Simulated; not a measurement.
## Electronic structure of CH$_{6}$FGeN (SMILES [CH3][Ge-]([NH3+])[F]) in real space

The calculation's input:

```
crystal:
  periodic: [false, false, false]
  atoms:
    - {symbol: C, position_ang: [0.259543, 0.860335, 0.463287]}
    - {symbol: F, position_ang: [-2.099040, 1.682164, -0.865997]}
    - {symbol: Ge, position_ang: [-1.703384, 1.117415, 0.807360]}
    - {symbol: N, position_ang: [-2.067647, -0.851838, -0.112490]}
    - {symbol: H, position_ang: [0.695028, 0.108783, 1.144048]}
    - {symbol: H, position_ang: [0.463952, 0.575421, -0.582053]}
    - {symbol: H, position_ang: [0.781559, 1.812278, 0.655614]}
    - {symbol: H, position_ang: [-2.915317, -1.334419, 0.181775]}
    - {symbol: H, position_ang: [-2.196991, -0.511184, -1.068848]}
    - {symbol: H, position_ang: [-1.287471, -1.508483, -0.094673]}
basis:
  gaussian: {orbitals: def2-TZVPD}
hamiltonian: {xc: {name: PBE0}}
output: {forces: true, orbitals: {seedname: orbitals}}
```

Run with:

```sh
dft run input.yaml --threads 2 --pin off --max-ram 4350MiB --events-out events.jsonl --progress --plain --runs-dir runs
```

Geometry: PBE0-D3(BJ)/def2-SVP.

Theory: isolated molecule in a Gaussian basis; Kohn-Sham density functional theory, functional PBE0.

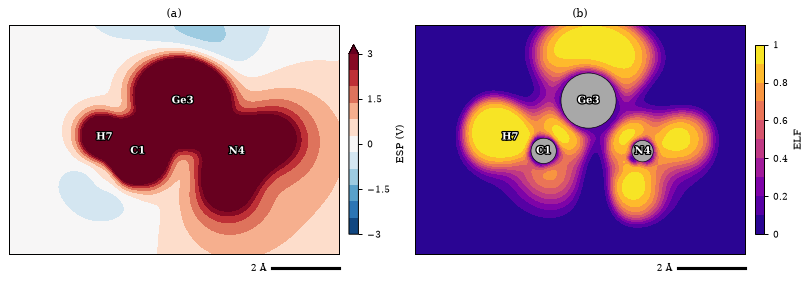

Figure 1. (a) molecular electrostatic potential; (b) electron localisation function on the plane of atoms C1, Ge3 and N4. Grey discs cover the atomic cores in the ELF map.

> Interpret the plot.

The section cuts through C, Ge, N and H sites.
C–Ge (2.01 Å): the ELF peaks at about 0.95 in the valence shell of C, 0.7 Å from its nucleus, and is about 0.70 at the midpoint.
Ge–N (2.20 Å): the ELF peaks at about 0.95 in the valence shell of N, 0.7 Å from its nucleus, and is about 0.45 at the midpoint.
C–H (1.10 Å): the ELF climbs to about 1 towards the hydrogen, as it does in any bond to H: a covalent bond by its length.
In this plane, outside the dense part of the molecule, the potential is most negative (−1.0 V) near F2, which lies off the plane.

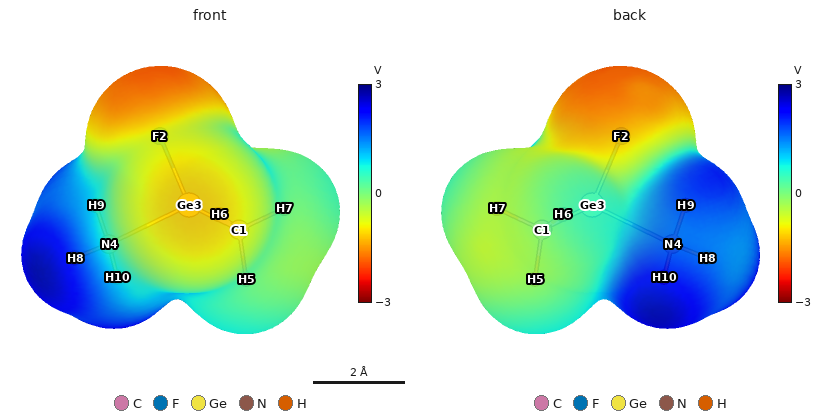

Figure 2. The electrostatic potential painted on the density surface at 0.002 e/bohr³, seen from the front and from behind; red is negative and blue positive.

> Describe the electrostatic potential map.

The most negative region (about −1.9 V) lies over F2, the most positive (about +2.7 V) over H8 and H10.

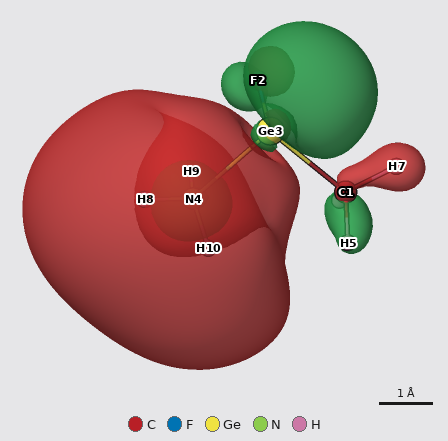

Figure 3. One frontier orbital at ±0.06 Å⁻³ᐟ² (green and red are the two phases), seen across its widest extent.

> Which orbital is it: HOMO or LUMO?

The LUMO, at −0.53 eV. It lies mainly on Ge3 (about 30 %), H8 (about 20 %), H10 (about 20 %), N4 (about 15 %) and H9 (about 10 %).

Cost: the run behind this (10 atoms in its input) took 6.9 s of wall time on 2 threads of Arm Neoverse V2. The host was shared, and the program was a development build.
